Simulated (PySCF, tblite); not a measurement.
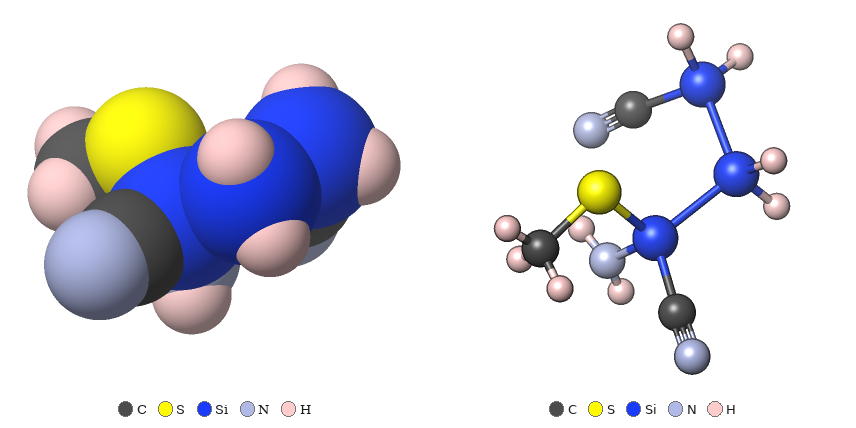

Both panels show the same species.

Computed geometry: GFN2-xTB optimisation. A GFN2-xTB frequency run at this geometry shows a minimum.

Description:

The molecule is C₃H₉N₃SSi₃. SMILES: `CS[Si@](N)(C#N)[SiH2][SiH2]C#N`. It has no ring. Among its groups: nitrile, Si–H bond, Si–N bond. This geometry has C1 symmetry. Coordination, clear cases only: 1 C tetrahedral; 1 S bent; 3 Si tetrahedral; 2 C linear.

More results for the same structure follow; atom numbers are the same in all pictures, views and colours differ.

### Shape

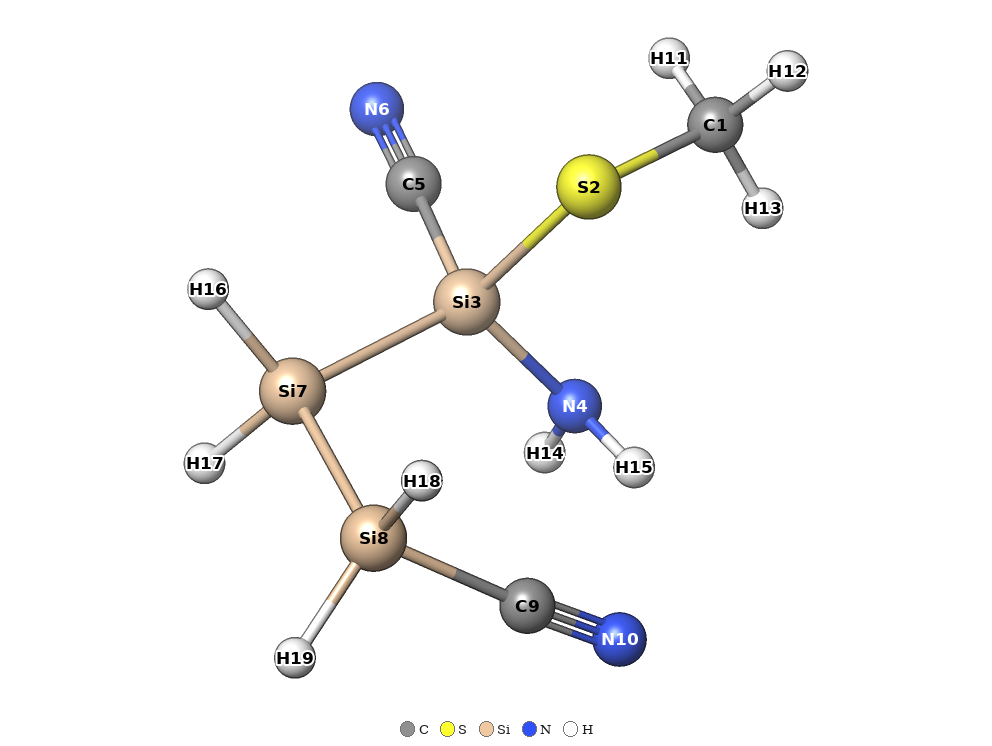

Numbered structure. A GFN2-xTB frequency run at this geometry shows a minimum.

Give these bond angles: C1–S2–Si3, S2–C1–H11, S2–C1–H13, S2–Si3–N4, S2–Si3–Si7, Si3–N4–H15, Si3–C5–N6, Si3–Si7–Si8, Si3–Si7–H17, N4–Si3–C5, N4–Si3–Si7, C9–Si8–H19.

| angle | degrees |
| --- | --- |
| C1–S2–Si3 | 100.4 |
| S2–C1–H11 | 109.4 |
| S2–C1–H13 | 109.3 |
| S2–Si3–N4 | 106.0 |
| S2–Si3–Si7 | 106.9 |
| Si3–N4–H15 | 118.6 |
| Si3–C5–N6 | 176.7 |
| Si3–Si7–Si8 | 110.7 |
| Si3–Si7–H17 | 107.4 |
| N4–Si3–C5 | 101.9 |
| N4–Si3–Si7 | 120.1 |
| C9–Si8–H19 | 103.7 |

### Charges

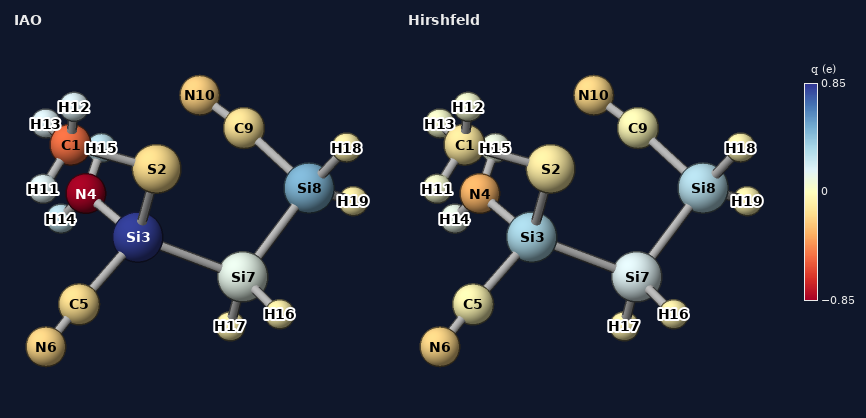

Atomic charges of one calculation by 2 schemes, on one colour scale. A GFN2-xTB frequency run at this geometry shows a minimum. Method: PBE0/pcSseg-1 (PySCF 2.14.0).

Question: Which scheme gives the most polar picture (largest mean size of the charges)?

Answer: The IAO charges are the largest in size here.

Question: On which atom do the schemes disagree most?

Answer: On N4 (from −0.83 to −0.30 e).

List the charges (e), one line for each set of equivalent atoms.

```csv
atom,IAO,Hirshfeld
C1,−0.49,−0.11
S2,−0.17,−0.09
Si3,0.82,0.33
N4,−0.83,−0.30
C5,−0.16,−0.04
N6,−0.19,−0.20
Si7,0.13,0.16
Si8,0.47,0.30
C9,−0.14,−0.03
N10,−0.21,−0.19
H11,0.17,0.05
H12,0.17,0.06
H13,0.17,0.04
H14,0.27,0.13
H15,0.28,0.11
H16,−0.07,−0.06
H17,−0.07,−0.06
H18,−0.07,−0.05
H19,−0.07,−0.05
```

### NMR shielding

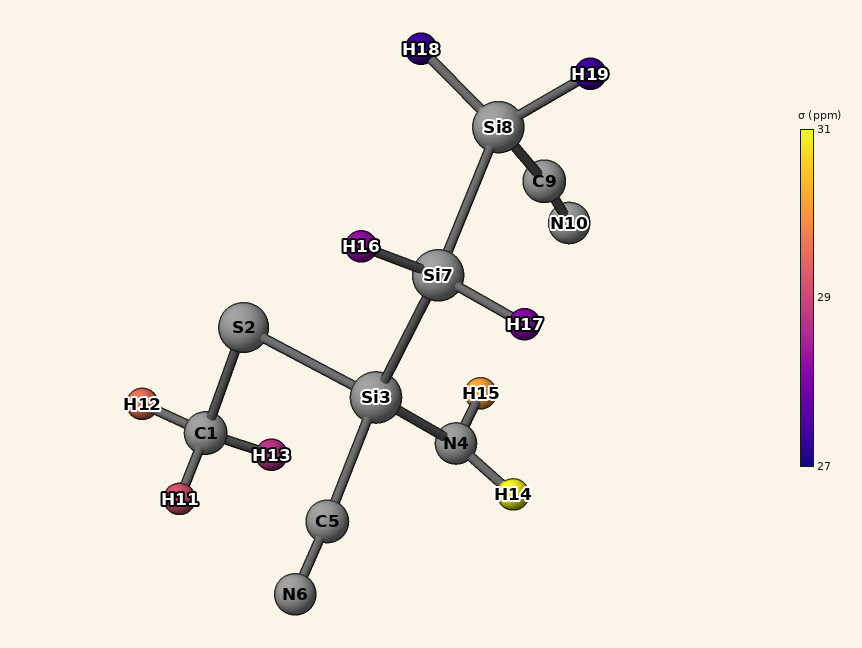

Atoms are coloured by their isotropic NMR shieldings (H only, the others grey). A GFN2-xTB frequency run at this geometry shows a minimum. Level of theory: GIAO PBE0/pcSseg-1 NMR shielding, non-relativistic, gas phase (PySCF 2.14.0).

Give the isotropic NMR shieldings of the H atoms atom by atom.

```json
{"atom": "H11", "σ (ppm)": "29.17"}
{"atom": "H12", "σ (ppm)": "29.56"}
{"atom": "H13", "σ (ppm)": "28.74"}
{"atom": "H14", "σ (ppm)": "30.93"}
{"atom": "H15", "σ (ppm)": "30.15"}
{"atom": "H16", "σ (ppm)": "28.23"}
{"atom": "H17", "σ (ppm)": "28.10"}
{"atom": "H18", "σ (ppm)": "27.37"}
{"atom": "H19", "σ (ppm)": "27.37"}
```

### Bond orders

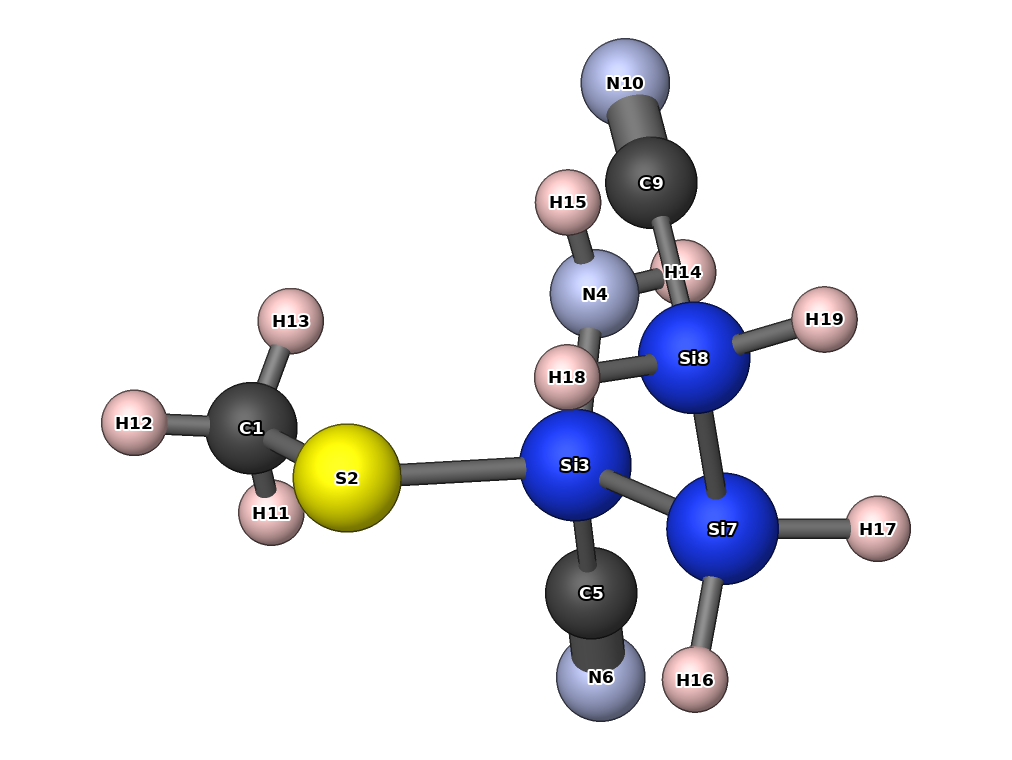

The thickness of each stick grows with its Mayer bond order. A GFN2-xTB frequency run at this geometry shows a minimum. Method: PBE0/pcSseg-1 (PySCF 2.14.0).

List the Mayer bond orders of C1–S2, S2–Si3, Si3–N4, Si3–C5, Si3–Si7, C5–N6, Si7–Si8, Si8–C9, C9–N10 (bonds between heavy atoms, one of each equivalent set).

```csv
bond,Mayer order,length (Å)
C1–S2,0.99,1.815
S2–Si3,1.03,2.165
Si3–N4,1.03,1.724
Si3–C5,0.77,1.876
Si3–Si7,0.84,2.326
C5–N6,2.92,1.146
Si7–Si8,0.88,2.331
Si8–C9,0.81,1.870
C9–N10,2.88,1.147
```

The geometry is semi-empirical. Around Si such bond lengths and angles can be off by a tenth of an ångström or more and by several degrees, and values that hang on the shape move with them.

Wall times with 19 atoms in the input: PBE0/pcSseg-1 NMR shielding in PySCF, 92 s, on one thread of Arm Neoverse V1. The hosts were shared with other jobs, which can slow a run.
